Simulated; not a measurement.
**SrLi3: a trial structure relaxed**

Aim: relax a trial structure of SrLi3 and see where it ends.

Program: an electronic-structure code. Level of theory: DFT PBE, scalar-relativistic, plane waves, PAW. These are calculated values, not measurements.

1 further run of the same task is left out (it didn't finish).

### Step 1. The starting structure

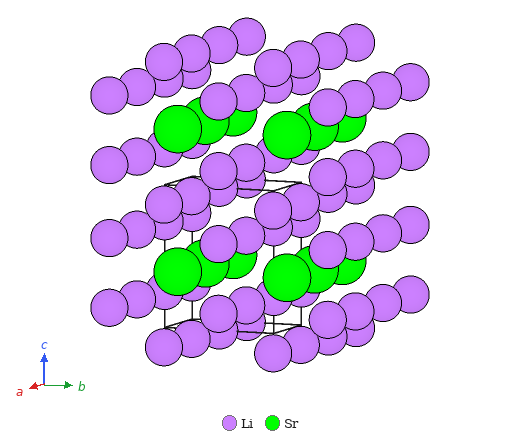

The starting structure, seen slightly off an axis (lithium purple, strontium green). 3×2×2 cells are drawn. Atoms on the faces are drawn again on the opposite ones.

Coordinates:

```
CELL_PARAMETERS angstrom
2.71440 0.00000 0.00000
0.00000 4.56485 0.00000
0.00000 0.00000 5.53495
ATOMIC_POSITIONS crystal
Li 0.00000 0.00000 0.25585
Li 0.00000 0.00000 0.74415
Li 0.00000 0.50000 0.00000
Sr 0.50000 0.50000 0.50000
```

Recipe of the guess: 6-connected net of one element, guests in its cages (Pmmm, No. 47). The dimensions are guesses.

### Step 2. Probe: one point on a coarse mesh

input.yaml

```yaml
crystal:
  lattice:
    - [2.71439937, 0.0, 0.0]
    - [0.0, 4.56485174, 0.0]
    - [0.0, 0.0, 5.53495434]
  atoms:
    - { symbol: Li, position: [0.0, 0.0, 0.25585448] }
    - { symbol: Li, position: [0.0, 0.0, 0.74414552] }
    - { symbol: Li, position: [0.0, 0.5, 0.0] }
    - { symbol: Sr, position: [0.5, 0.5, 0.5] }
basis:
  ecutwfc: 420
kpoints:
  mp_grid: { grid: [6, 4, 4] }
hamiltonian:
  xc: pbe
scf:
  occupations: { method: gaussian, width: 0.1 }
  lower_state_search: "off"
output:
  forces: true
  stress: true
  eigenvalues: true
```

Command:

```sh
> dft run input.yaml --threads 1 --pin off --max-ram 2560MiB --backend cpu --events-out ev --progress --plain --runs-dir out
```

Output, shortened:

```text
Warning: RAYON_NUM_THREADS=1 ignored (pool sized by the plan → 1); use --threads N
[...]
Pseudopotentials: kind: paw
Pseudopotential: Li, paw, valence charge 3, recommended cutoff 420 eV (normal), Li.paw
Pseudopotential: Sr, paw, valence charge 10, recommended cutoff 420 eV (normal), Sr.paw
Functional definition: PBE
[...]
Crystal: 4 atoms, lattice volume = 68.583 Å³
Basis set: ecut = 420 eV, 1329 PW (Γ), exchange–correlation on 40×64×80 points (8 copies of the dense FFT grid, shifted against one another)
Bands: 14, of which v1, the nominal top of the filled ones, is band 10 counted from 1 (9 counted from 0)
Symmetry: 8 space group operations
Space group: Pmmm (ITA 47), of the structure as read, at distance tolerance 4.1e-5 Å
[...]
Free energy (F): -4155.547910 eV
[...]
E sigma→0 (E₀):  -4155.542298 eV
Entropy (-TS):   -0.011224 eV (-2.806 meV/atom)
Fermi energy:    6.050220 eV
[...]
--- Forces (eV/Å), atoms counted from 1 ---
  atom   1  Li     0.00000000     0.00000000    -0.96154024
  atom   2  Li     0.00000000     0.00000000     0.96154024
  atom   3  Li     0.00000000     0.00000000     0.00000000
  atom   4  Sr     0.00000000     0.00000000     0.00000000
[...]
--- Stress (GPa, compression-positive) ---
       20.602823       0.000000       0.000000
        0.000000      17.989757       0.000000
        0.000000       0.000000      12.357656
  P = ⅓ Tr σ = 16.9834 GPa (169.834 kbar)
--- Band table (eV; the first three rows and the last of 36) ---
  k-point 0: bands = ["-40.0135", "-39.9707", "-39.9616", "-29.6958", "-11.7823", "-11.6781", "-9.7702", "2.1727", "4.5593", "6.9162", "6.9333", "7.0175", "7.2346", "9.2159"]
[...]
```

Wall time 2.2 s (1 thread of Arm Neoverse V1, shared host); peak memory 0.31 GiB.

The probe gives pressure 17.0 GPa, largest force 0.96 eV/Å, gap on this mesh none (metal). A cheap, loose relaxation comes first.

### Step 3. Rough relaxation on the coarse mesh

Changes to input.yaml since step 2:

```diff
@@ -23 +23,6 @@
   eigenvalues: true
+relax:
+  adjacent_minimum: "off"
+  f_tol: 0.04
+  max_steps: 70
+  cell: { stress_tol: 0.4 }
```

Command:

```sh
> dft run input.yaml --threads 1 --pin off --max-ram 2560MiB --backend cpu --events-out ev --progress --plain --runs-dir out
```

Output:

```text
Warning: RAYON_NUM_THREADS=1 ignored (pool sized by the plan → 1); use --threads N
Engine: dft, aarch64-unknown-linux-gnu
Pseudopotentials: kind: paw
Pseudopotential: Li, paw, valence charge 3, recommended cutoff 420 eV (normal), Li.paw
Pseudopotential: Sr, paw, valence charge 10, recommended cutoff 420 eV (normal), Sr.paw
Functional definition: PBE
  parameter kappa = 0.804
  parameter beta = 0.06672455060314922
  exchange = pbe_x(kappa = kappa, mu = beta*pi^2/3)
  correlation = pbe_c(beta = beta)
Crystal: 4 atoms, lattice volume = 68.583 Å³
Basis set: ecut = 420 eV, 1329 PW (Γ), exchange–correlation on 40×64×80 points (8 copies of the dense FFT grid, shifted against one another)
Bands: 14, of which v1, the nominal top of the filled ones, is band 10 counted from 1 (9 counted from 0)
Symmetry: 8 space group operations
Space group: Pmmm (ITA 47), of the structure as read, at distance tolerance 4.1e-5 Å
k-points: 36 of 96
Non-local potential: Li, projectors of the file, l = 0: 3, l = 1: 2, l = 2: 1
Non-local potential: Sr, projectors of the file, l = 0: 3, l = 1: 2, l = 2: 2
PAW form: soft (Blöchl's): semilocal exchange-correlation on the pseudo side does not see the compensation charge
PAW one-centre angular grid: Li, 110 points (default); XC on 64 Gauss nodes
PAW one-centre angular grid: Sr, 110 points (default); XC on 64 Gauss nodes
Initial density: superposition of atomic densities (neutral atoms: chi_scale 0, normalization atom), corrected by the library's trained network
Initial wavefunctions: pseudopotential atomic-orbital guess
Functional: x = pbe(κ = 0.804, μ = 0.2195149727645171), c = pbe(β = 0.06672455060314922)
SCF iter   1: F=—  HF=-4155.552860 eV  |F-HF|=—  |Δ(HF+E_count)|=         —  Δρ=4.65e-3  dr2=2.87e-2  ethr=1.77e-3  ⟨swp⟩=8.3  Hψ=3575  notcnv=0
preconditioner: auto → none  [metal: Δε(μ)=0.051 eV  Ē_g=3.381 eV  σ=0.100 eV  W_gap=0.28  n_scr=8 (ndim 8)  ℏωp=10.0 eV  f_vac=0.000  D(μ)=2.07/eV (n_scr^D=12)  sad-step TF]
SCF iter   2: F=—  HF=-4155.549987 eV  |F-HF|=—  |Δ(HF+E_count)|=   2.87e-3  Δρ=2.90e-3  dr2=1.11e-2  ethr=1.51e-4  ⟨swp⟩=1.1  Hψ=794  notcnv=0
SCF iter   3: F=—  HF=-4155.548340 eV  |F-HF|=—  |Δ(HF+E_count)|=   1.65e-3  Δρ=7.89e-4  dr2=1.72e-3  ethr=5.85e-5  ⟨swp⟩=2.1  Hψ=655  notcnv=0
SCF iter   4: F=—  HF=-4155.548023 eV  |F-HF|=—  |Δ(HF+E_count)|=   3.16e-4  Δρ=3.98e-4  dr2=1.74e-4  ethr=9.07e-6  ⟨swp⟩=2.1  Hψ=583  notcnv=0
SCF iter   5: F=—  HF=-4155.547994 eV  |F-HF|=—  |Δ(HF+E_count)|=   2.99e-5  Δρ=1.43e-4  dr2=1.95e-5  ethr=9.15e-7  ⟨swp⟩=2.0  Hψ=572  notcnv=0
SCF iter   6: F=—  HF=-4155.547910 eV  |F-HF|=—  |Δ(HF+E_count)|=   8.36e-5  Δρ=4.29e-5  dr2=2.18e-6  ethr=1.03e-7  ⟨swp⟩=2.3  Hψ=685  notcnv=0
SCF iter   7: F=-4155.547910 eV  HF=-4155.547910 eV  |F-HF|=6.23e-9  |Δ(HF+E_count)|=   4.05e-7  Δρ=5.68e-6  dr2=1.31e-8  ethr=5.26e-10  ⟨swp⟩=5.8  Hψ=2755  notcnv=0
SCF 1 converged in 7 iterations: F = -4155.547910 eV  dr2 = 1.31e-8
relax step   1: F+E_penalty+E_count = -4155.54790955 eV  Δ(F+E_penalty+E_count) = +0.000e0 eV  max|allowed force component| = 9.615e-1 eV/Å  Δτ_max = 0.0000 Å  P = +16.983 GPa  Ω = 68.583 Å³  (7 SCF iters, dr2 threshold 1.00e-7 eV, accepted)
Crystal: 4 atoms, lattice volume = 77.525 Å³
Basis set: ecut = 420 eV, 1537 PW (Γ), exchange–correlation on 40×64×80 points (8 copies of the dense FFT grid, shifted against one another)
Initial density: handed on by an earlier stage of this run
Initial wavefunctions: those handed on with the density
iter 1 solved again at ethr=1.21e-3 eV; its pass at ethr=3.10e-3 eV (dr2=2.30e-1 eV) is discarded
SCF iter   1: F=—  HF=-4156.530179 eV  |F-HF|=—  |Δ(HF+E_count)|=         —  Δρ=7.78e-3  dr2=2.32e-1  ethr=1.21e-3  ⟨swp⟩=1.0  Hψ=3739  notcnv=0
preconditioner: auto → none  [metal: Δε(μ)=0.029 eV  Ē_g=3.229 eV  σ=0.100 eV  W_gap=0.16  n_scr=8 (ndim 8)  ℏωp=9.4 eV  f_vac=0.000  D(μ)=1.83/eV (n_scr^D=8)]
SCF iter   2: F=—  HF=-4156.498767 eV  |F-HF|=—  |Δ(HF+E_count)|=   3.14e-2  Δρ=4.99e-3  dr2=1.16e-1  ethr=1.21e-3  ⟨swp⟩=2.5  Hψ=782  notcnv=0
SCF iter   3: F=—  HF=-4156.473335 eV  |F-HF|=—  |Δ(HF+E_count)|=   2.54e-2  Δρ=1.48e-3  dr2=2.74e-3  ethr=6.10e-4  ⟨swp⟩=1.8  Hψ=788  notcnv=0  defer=1
SCF iter   4: F=—  HF=-4156.472665 eV  |F-HF|=—  |Δ(HF+E_count)|=   6.70e-4  Δρ=6.13e-4  dr2=3.55e-4  ethr=1.44e-5  ⟨swp⟩=1.9  Hψ=598  notcnv=0  defer=1
SCF iter   5: F=—  HF=-4156.472569 eV  |F-HF|=—  |Δ(HF+E_count)|=   9.55e-5  Δρ=2.20e-4  dr2=3.52e-5  ethr=1.87e-6  ⟨swp⟩=2.3  Hψ=701  notcnv=0  defer=1
SCF iter   6: F=—  HF=-4156.472567 eV  |F-HF|=—  |Δ(HF+E_count)|=   2.05e-6  Δρ=3.88e-5  dr2=2.28e-6  ethr=1.85e-7  ⟨swp⟩=2.7  Hψ=783  notcnv=0  defer=1
SCF iter   7: F=-4156.472567 eV  HF=-4156.472567 eV  |F-HF|=3.35e-8  |Δ(HF+E_count)|=   3.47e-7  Δρ=8.90e-6  dr2=8.37e-8  ethr=2.11e-9  ⟨swp⟩=7.3  Hψ=2467  notcnv=0
SCF 2 converged in 7 iterations: F = -4156.472567 eV  dr2 = 8.37e-8
relax step   2: F+E_penalty+E_count = -4156.47256666 eV  Δ(F+E_penalty+E_count) = -9.247e-1 eV  max|allowed force component| = 4.461e-1 eV/Å  Δτ_max = 0.0969 Å  P = +10.651 GPa  Ω = 77.525 Å³  energy of the carried Pulay correction = -1.931e-4 eV  (7 SCF iters, dr2 threshold 4.00e-7 eV, accepted)
Crystal: 4 atoms, lattice volume = 85.592 Å³
Basis set: ecut = 420 eV, 1655 PW (Γ), exchange–correlation on 40×64×80 points (8 copies of the dense FFT grid, shifted against one another)
iter 1 solved again at ethr=1.91e-4 eV; its pass at ethr=3.10e-3 eV (dr2=3.64e-2 eV) is discarded
SCF iter   1: F=—  HF=-4156.978940 eV  |F-HF|=—  |Δ(HF+E_count)|=         —  Δρ=3.43e-3  dr2=3.72e-2  ethr=1.91e-4  ⟨swp⟩=1.0  Hψ=3784  notcnv=0
preconditioner: auto → Kerker (q_TF=auto, 2.123 Å⁻¹)  [metal: Δε(μ)=0.075 eV  Ē_g=3.068 eV  σ=0.100 eV  W_gap=0.40  n_scr=10 (ndim 8)  ℏωp=9.0 eV  f_vac=0.000  D(μ)=1.92/eV (n_scr^D=8)]
SCF iter   2: F=—  HF=-4156.972962 eV  |F-HF|=—  |Δ(HF+E_count)|=   5.98e-3  Δρ=2.09e-3  dr2=1.54e-2  ethr=1.91e-4  ⟨swp⟩=1.0  Hψ=504  notcnv=0
SCF iter   3: F=—  HF=-4156.968990 eV  |F-HF|=—  |Δ(HF+E_count)|=   3.97e-3  Δρ=3.91e-4  dr2=2.54e-4  ethr=8.09e-5  ⟨swp⟩=2.0  Hψ=575  notcnv=0
SCF iter   4: F=—  HF=-4156.968954 eV  |F-HF|=—  |Δ(HF+E_count)|=   3.65e-5  Δρ=1.32e-4  dr2=2.20e-5  ethr=1.34e-6  ⟨swp⟩=2.1  Hψ=823  notcnv=0
SCF iter   5: F=—  HF=-4156.968947 eV  |F-HF|=—  |Δ(HF+E_count)|=   6.87e-6  Δρ=4.54e-5  dr2=1.85e-6  ethr=1.16e-7  ⟨swp⟩=2.2  Hψ=713  notcnv=0
SCF iter   6: F=-4156.968946 eV  HF=-4156.968946 eV  |F-HF|=8.44e-8  |Δ(HF+E_count)|=   4.36e-7  Δρ=1.37e-5  dr2=2.74e-7  ethr=2.11e-9  ⟨swp⟩=7.1  Hψ=2663  notcnv=0
SCF 3 converged in 6 iterations: F = -4156.968946 eV  dr2 = 2.74e-7
relax step   3: F+E_penalty+E_count = -4156.96894630 eV  Δ(F+E_penalty+E_count) = -4.964e-1 eV  max|allowed force component| = 1.793e-1 eV/Å  Δτ_max = 0.0470 Å  P = +6.969 GPa  Ω = 85.592 Å³  energy of the carried Pulay correction = -3.482e-4 eV  (6 SCF iters, dr2 threshold 4.00e-7 eV, accepted)
[... from here on, the SCF cycles and remarks between the steps are left out ...]
relax step   4: F+E_penalty+E_count = -4157.28926764 eV  Δ(F+E_penalty+E_count) = -3.203e-1 eV  max|allowed force component| = 4.438e-2 eV/Å  Δτ_max = 0.0207 Å  P = +4.511 GPa  Ω = 93.821 Å³  energy of the carried Pulay correction = -4.907e-4 eV  (6 SCF iters, dr2 threshold 4.00e-7 eV, accepted)
relax step   5: F+E_penalty+E_count = -4157.49556306 eV  Δ(F+E_penalty+E_count) = -2.063e-1 eV  max|allowed force component| = 7.701e-3 eV/Å  Δτ_max = 0.0016 Å  P = +2.710 GPa  Ω = 102.118 Å³  energy of the carried Pulay correction = -6.209e-4 eV  (6 SCF iters, dr2 threshold 4.00e-7 eV, accepted)
relax step   6: F+E_penalty+E_count = -4157.61572969 eV  Δ(F+E_penalty+E_count) = -1.202e-1 eV  max|allowed force component| = 2.247e-2 eV/Å  Δτ_max = 0.0109 Å  P = +1.436 GPa  Ω = 110.028 Å³  energy of the carried Pulay correction = -7.341e-4 eV  (6 SCF iters, dr2 threshold 4.00e-7 eV, accepted)
relax step   7: F+E_penalty+E_count = -4157.67858586 eV  Δ(F+E_penalty+E_count) = -6.286e-2 eV  max|allowed force component| = 1.908e-2 eV/Å  Δτ_max = 0.0198 Å  P = +0.573 GPa  Ω = 117.020 Å³  energy of the carried Pulay correction = -8.265e-4 eV  (6 SCF iters, dr2 threshold 4.00e-7 eV, accepted)
relax step   8: F+E_penalty+E_count = -4157.69430094 eV  Δ(F+E_penalty+E_count) = -1.572e-2 eV  max|allowed force component| = 4.994e-2 eV/Å  Δτ_max = 0.0518 Å  P = +0.225 GPa  Ω = 120.057 Å³  energy of the carried Pulay correction = -8.646e-4 eV  (5 SCF iters, dr2 threshold 4.00e-7 eV, accepted)
relax step   9: F+E_penalty+E_count = -4157.69686078 eV  Δ(F+E_penalty+E_count) = -2.560e-3 eV  max|allowed force component| = 3.178e-2 eV/Å  Δτ_max = 0.0369 Å  P = -0.010 GPa  Ω = 121.533 Å³  energy of the carried Pulay correction = -8.827e-4 eV  (5 SCF iters, dr2 threshold 1.56e-7 eV, accepted)
relax step  10: F+E_penalty+E_count = -4157.74813852 eV  Δ(F+E_penalty+E_count) = -5.128e-2 eV  max|allowed force component| = 3.176e-2 eV/Å  Δτ_max = 0.0000 Å  P = +0.514 GPa  Ω = 121.533 Å³  stress off target by 9.48e-1 GPa  SCF on the basis re-selected at this cell (its energy is not comparable with the rows above)  (7 SCF iters)
relax step  11: F+E_penalty+E_count = -4157.76286242 eV  Δ(F+E_penalty+E_count) = -1.472e-2 eV  max|allowed force component| = 9.254e-3 eV/Å  Δτ_max = 0.0307 Å  P = +0.120 GPa  Ω = 126.391 Å³  energy of the carried Pulay correction = -5.527e-5 eV  (5 SCF iters, dr2 threshold 4.00e-7 eV, accepted)
relax step  12: F+E_penalty+E_count = -4157.76557756 eV  Δ(F+E_penalty+E_count) = -2.715e-3 eV  max|allowed force component| = 6.508e-3 eV/Å  Δτ_max = 0.0044 Å  P = -0.008 GPa  Ω = 128.246 Å³  energy of the carried Pulay correction = -8.065e-5 eV  (6 SCF iters, accepted)
Basis set: ecut = 420 eV, 2503 PW (Γ), exchange–correlation on 54×80×90 points (8 copies of the dense FFT grid, shifted against one another)
iter 1 solved again at ethr=1.40e-6 eV; its pass at ethr=3.10e-3 eV (dr2=2.66e-4 eV) is discarded
SCF iter   1: F=—  HF=-4157.765477 eV  |F-HF|=—  |Δ(HF+E_count)|=         —  Δρ=1.14e-4  dr2=5.49e-7  ethr=1.40e-6  ⟨swp⟩=3.2  Hψ=4959  notcnv=0
eigensolver tolerance schedule: the retry pair's looser diagonalisation over-reported the residual by 482.45 of it (diagonalisation noise at 0.28 of the residual, at the tolerance the schedule requests for it); recorded, not acted on — ethr = c·dr2/N_el stays at c = 1.0e-1
preconditioner: auto → Kerker (q_TF=auto, 1.985 Å⁻¹)  [metal: Δε(μ)=0.070 eV  Ē_g=2.608 eV  σ=0.100 eV  W_gap=0.38  n_scr=14 (ndim 8)  ℏωp=7.3 eV  f_vac=0.000  D(μ)=2.36/eV (n_scr^D=10)]
SCF iter   2: F=—  HF=-4157.765609 eV  |F-HF|=—  |Δ(HF+E_count)|=   1.32e-4  Δρ=5.72e-5  dr2=1.01e-7  ethr=2.89e-9  ⟨swp⟩=2.8  Hψ=955  notcnv=0
SCF iter   3: F=—  HF=-4157.765647 eV  |F-HF|=—  |Δ(HF+E_count)|=   3.79e-5  Δρ=6.11e-6  dr2=1.11e-8  ethr=5.30e-10  ⟨swp⟩=2.0  Hψ=857  notcnv=0
SCF iter   4: F=-4157.765647 eV  HF=-4157.765647 eV  |F-HF|=4.76e-9  |Δ(HF+E_count)|=   4.18e-7  Δρ=1.01e-6  dr2=2.56e-9  ethr=1.35e-11  ⟨swp⟩=6.7  Hψ=2365  notcnv=0
SCF 13 converged in 4 iterations: F = -4157.765647 eV  dr2 = 2.56e-9
relax step  13: F+E_penalty+E_count = -4157.76564741 eV  Δ(F+E_penalty+E_count) = -6.985e-5 eV  max|allowed force component| = 6.517e-3 eV/Å  Δτ_max = 0.0000 Å  P = -0.008 GPa  Ω = 128.246 Å³  stress off target by 1.16e-1 GPa  SCF on the basis re-selected at this cell (its energy is not comparable with the rows above)  (4 SCF iters)
basis re-selected at this cell: Δ(F+E_penalty+E_count) = -6.985e-5 eV, ΔP = -0.001 GPa vs the last step (what re-selecting the basis moved, of the pressure what is left beyond the Pulay correction that the steps carried, after the strain that the cell walked since its last selection, with what the two solves' SCF thresholds leave and, on support functions, any second-order correction that the steps lacked; it is no measure of the basis error at this ecutwfc). The dense FFT grid was sized anew with the basis: this SCF ran on 27×40×45 points, the steps before it on 25×36×45, so part of this shift can come from that change (see relax.cell in the input reference). This SCF's stress stands 1.16e-1 GPa from its target on what of the cell is left free (relax.cell.stress_tol is 4.00e-1 GPa) and its largest allowed force component is 6.52e-3 eV/Å (relax.f_tol is 4.00e-2 eV/Å): within both
SCF converged after 4 iterations
Free energy (F): -4157.765647 eV
Harris-Foulkes:  -4157.765647 eV  (|F-HF|=4.76e-9)
Internal energy: -4157.753846 eV  (E = F + TS)
E sigma→0 (E₀):  -4157.759747 eV
Entropy (-TS):   -0.011802 eV (-2.950 meV/atom)
Fermi energy:    2.358607 eV
--- Per-component energies (eV) ---
  E_band       = -424.906198
  E_kinetic    = 304.776995
  E_local      = -1263.770225  (includes V_loc(G=0)·N_el)
  E_nonlocal   = 102.828948
  E_hartree    = 353.604003
  E_xc         = -200.909664
  E_vxc        = -197.451156  (∫ρ·V_xc dr)
  E_paw        = -2757.676114  (= ΣΔE_a)
  E_vpaw       = -78.499200  (= ΣTr[D̂ρ^β])
  E_aug_tail   = 0.000043  (compensation charges beyond the density's cutoff)
  E_ewald      = -696.607832
  E_smearing   = -0.011802  (= −TS)
  E_closure    = 0.000000  (closes the sum)
  Σ components = -4157.765647   (vs F -4157.765647, Δ=0.00e0)
--- Forces (eV/Å), atoms counted from 1 ---
  atom   1  Li     0.00000000     0.00000000    -0.00651727
  atom   2  Li     0.00000000     0.00000000     0.00651727
  atom   3  Li     0.00000000     0.00000000     0.00000000
  atom   4  Sr    -0.00000000     0.00000000     0.00000000
  max |Σ_I F_I| component: 8.67e-19 eV/Å
--- Stress (GPa, compression-positive) ---
        0.115830       0.000000       0.000000
        0.000000      -0.108449       0.000000
        0.000000       0.000000      -0.032271
  P = ⅓ Tr σ = -0.0083 GPa (-0.083 kbar)
--- Band table (eV; the first three rows and the last of 36) ---
  k-point 0: bands = ["-44.5460", "-44.5406", "-44.4665", "-33.9595", "-15.9725", "-15.9474", "-15.8078", "-1.0227", "1.8016", "2.7222", "2.8992", "3.0290", "4.1814", "4.9763"]
  k-point 1: bands = ["-44.5454", "-44.5412", "-44.4665", "-33.9595", "-15.9730", "-15.9474", "-15.8078", "-0.8058", "0.9582", "2.8383", "2.9230", "3.6502", "4.2558", "5.1414"]
  k-point 2: bands = ["-44.5445", "-44.5421", "-44.4665", "-33.9595", "-15.9735", "-15.9473", "-15.8077", "-0.3754", "0.1926", "2.7826", "2.9848", "4.1045", "4.3270", "5.3133"]
  k-point 35: bands = ["-44.5439", "-44.5417", "-44.4663", "-33.9369", "-16.1354", "-15.9343", "-15.9163", "2.0708", "2.1239", "2.8950", "3.0806", "3.1943", "3.4118", "3.4319"]
--- Relaxed structure (11 steps of the walk, 11 accepted, 2 SCFs on fresh bases) ---
  F+E_penalty+E_count = -4157.76564741 eV   max|allowed force component| = 6.517e-3 eV/Å   (the final SCF, on the basis selected at the relaxed cell)
  cell:  # Å, volume = 128.2458 Å³
    - [3.786320946688927, 0.0, 0.0]
    - [0.0, 5.442719895699426, 0.0]
    - [0.0, 0.0, 6.223140991728208]
  atoms:
    - { symbol: Li, position: [-1.3857879441783543e-37, 6.592252518819058e-36, 0.24042890143998435] }
    - { symbol: Li, position: [-6.928939720891772e-37, 1.3184505037638116e-36, 0.7595710985600158] }
    - { symbol: Li, position: [4.85025780462424e-36, 0.5, 0.0] }
    - { symbol: Sr, position: [0.5, 0.5, 0.5] }
```

Run time: 39 s. Hardware: 1 thread of Arm Neoverse V1, shared host; peak memory 0.38 GiB.

The steps of the relaxation:

```csv
step,energy from step 1 (eV/cell),largest force component (eV/Å),pressure (GPa),volume (Å³)
1,0.0000,0.9615,16.98,68.58
2,-0.9247,0.4461,10.65,77.52
3,-1.4210,0.1793,6.97,85.59
4,-1.7414,0.0444,4.51,93.82
5,-1.9477,0.0077,2.71,102.12
6,-2.0678,0.0225,1.44,110.03
7,-2.1307,0.0191,0.57,117.02
8,-2.1464,0.0499,0.22,120.06
9,-2.1490,0.0318,-0.01,121.53
10,-2.2002,0.0318,0.51,121.53
11,-2.2150,0.0093,0.12,126.39
12,-2.2177,0.0065,-0.01,128.25
13,-2.2177,0.0065,-0.01,128.25
```

Step 1 is the start. Steps 10, 13 each repeat the geometry before them on a plane-wave basis chosen anew, so the energy can jump there without any move.

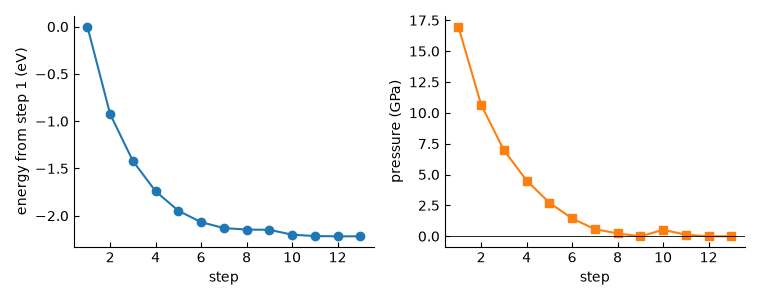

Energy and pressure along the relaxation.

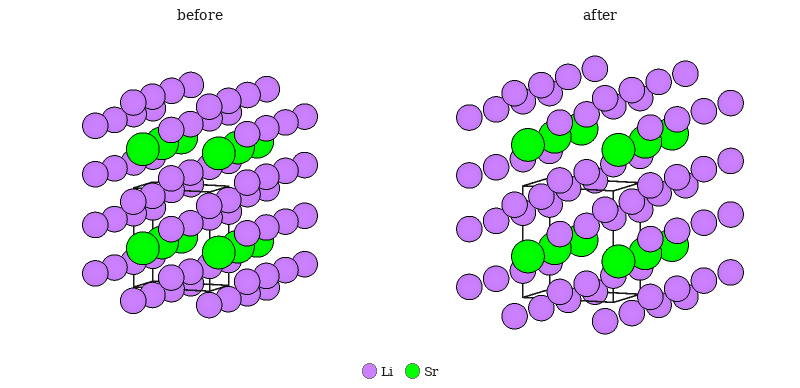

Before and after, at one scale.

|  | before | after | change |
| --- | --- | --- | --- |
| a (Å) | 2.714 | 3.786 | +39.5 % |
| b (Å) | 4.565 | 5.443 | +19.2 % |
| c (Å) | 5.535 | 6.223 | +12.4 % |
| volume (Å³/atom) | 17.15 | 32.06 | +87.0 % |
| shortest distance (Å) | 2.686 | 2.992 | +11.4 % |
| space group (0.01 Å) | Pmmm | Pmmm | same |

Forces and stress were held to the start's 8 operations: a distortion of lower symmetry was not tested.

(Continued in part 2 of 3.)
